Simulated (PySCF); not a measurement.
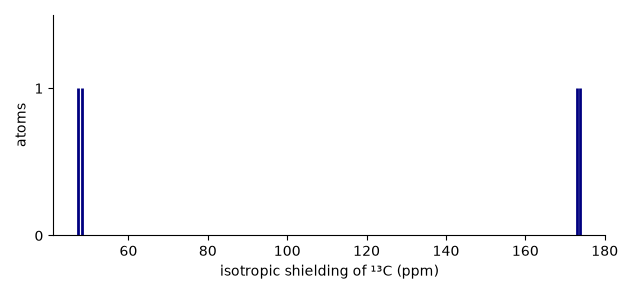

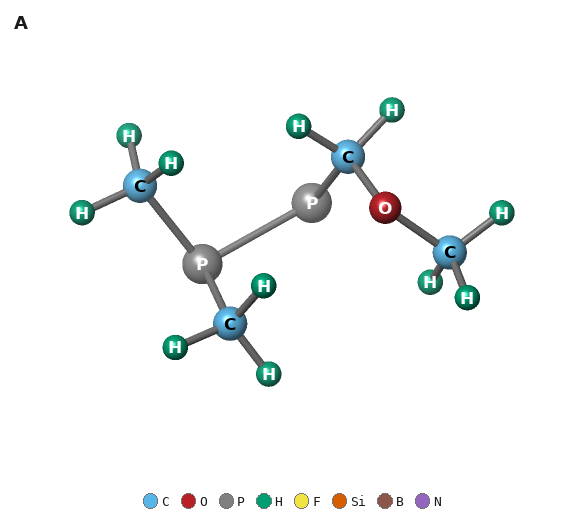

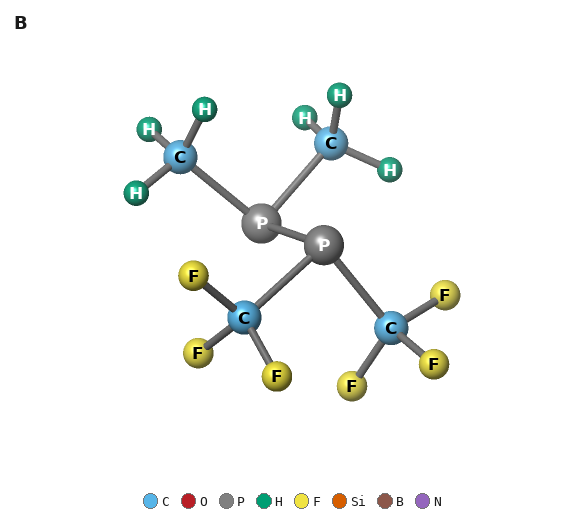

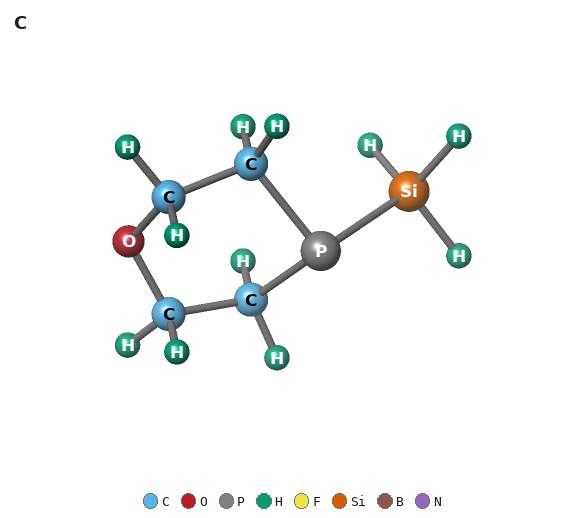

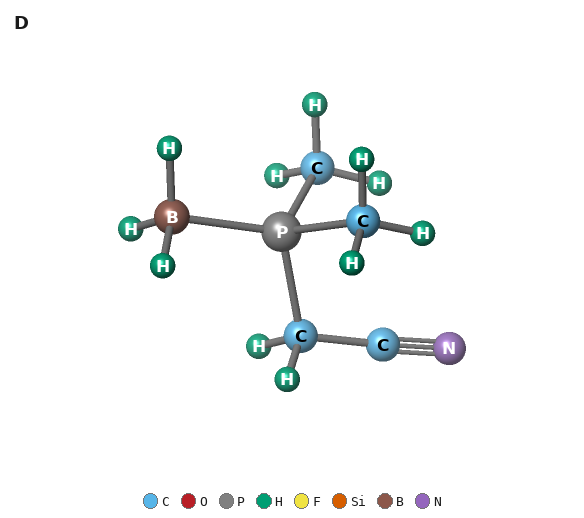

The sticks are computed shieldings of one of the molecules, for one fixed geometry (GFN2-xTB) with near-equal lines merged to their mean. Low shielding means a high chemical shift. Method: GIAO PBE0/pcSseg-1 NMR shielding, non-relativistic, gas phase (PySCF 2.14.0).

Match the spectrum to a structure.

Answer. B, `CP(C)P(C(F)(F)F)C(F)(F)F`. Its 4 C atoms give lines at 47.4, 48.4, 173.1, 173.9 ppm.

The geometry is semi-empirical. Around B, P, Si such bond lengths and angles can be off by a tenth of an ångström or more and by several degrees, and values that hang on the shape move with them.

Timing: 4 timed runs behind this (PBE0/pcSseg-1 NMR shielding; inputs of 18 atoms) took 81 s to 2.8 min of wall time each, on one thread (processor not recorded).
